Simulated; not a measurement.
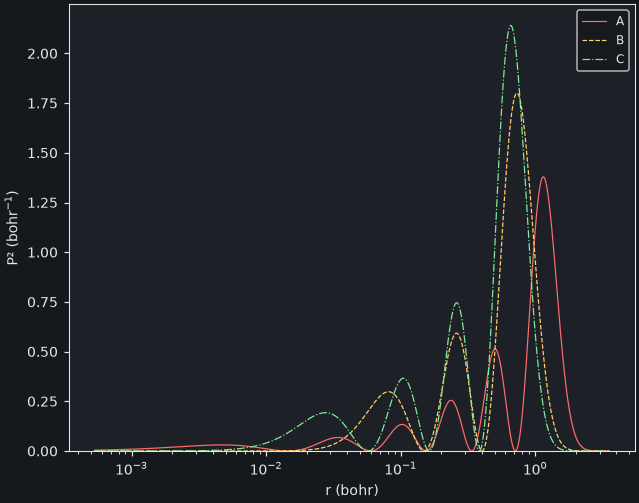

The americium ion Am¹⁶⁺ in the configuration [Xe] 4f14 5d10 6s1 (high spin). Level of theory: scalar-relativistic Kohn-Sham, LB94 model potential, spin-polarised, spherical densities, finite nucleus. Computed with the in-house radial solver.

The plot shows the radial probability densities P² of 6s up, 5p up and 5d up.

> Which curve belongs to which orbital?

A is 6s up; B is 5d up; C is 5p up. 5p up: outer maximum at 0.657 bohr, ⟨r⟩ = 0.690 bohr, 3 nodes, eigenvalue −534.3 eV; 5d up: outer maximum at 0.730 bohr, ⟨r⟩ = 0.779 bohr, 2 nodes, eigenvalue −407.1 eV; 6s up: outer maximum at 1.15 bohr, ⟨r⟩ = 1.16 bohr, 5 nodes, eigenvalue −315.4 eV.

Run time: the run behind this took 9.8 s of wall time on one thread (processor not recorded).
